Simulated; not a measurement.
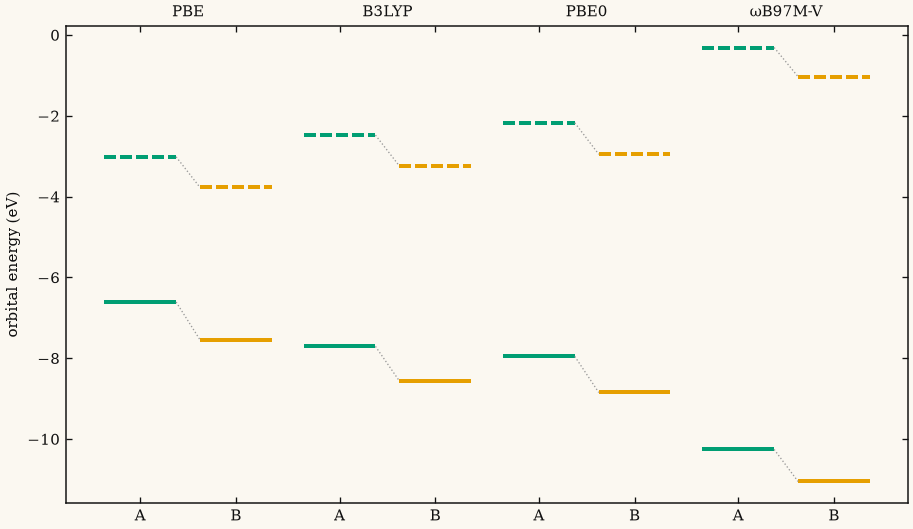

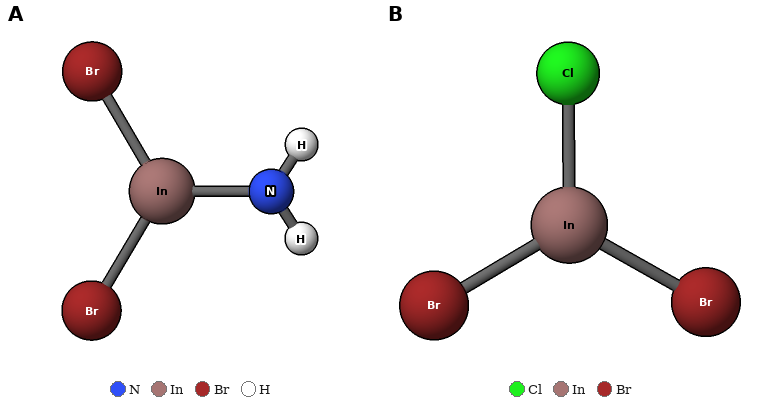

One change: A, InNH₂Br₂ (SMILES [NH2][In]([Br])[Br]), becomes B, InBr₂Cl (SMILES [Cl][In]([Br])[Br]). NH₂ on In is replaced by Cl. HOMO (solid) and LUMO (dashed) computed in def2-TZVPP at PBE0-D4/def2-TZVP geometries, both minima by their frequencies, gas phase.

Question: What does the change do to HOMO and LUMO?

Answer: PBE: the HOMO falls by 0.94 eV, the LUMO falls by 0.76 eV, and the separation goes from 3.59 to 3.77 eV. B3LYP: the HOMO falls by 0.86 eV, the LUMO falls by 0.76 eV, and the separation goes from 5.23 to 5.32 eV. PBE0: the HOMO falls by 0.89 eV, the LUMO falls by 0.78 eV, and the separation goes from 5.78 to 5.90 eV. ωB97M-V: the HOMO falls by 0.79 eV, the LUMO falls by 0.72 eV, and the separation goes from 9.95 to 10.02 eV.

Question: Do the functionals agree on the effect?

Answer: They agree on the direction for both levels; the HOMO shift lies between −0.94 and −0.79 eV and the LUMO shift between −0.78 and −0.72 eV, while the separations themselves differ by up to 6.4 eV between functionals.

Note: core potentials past krypton; spin-orbit coupling is left out, and with In it can shift these values.
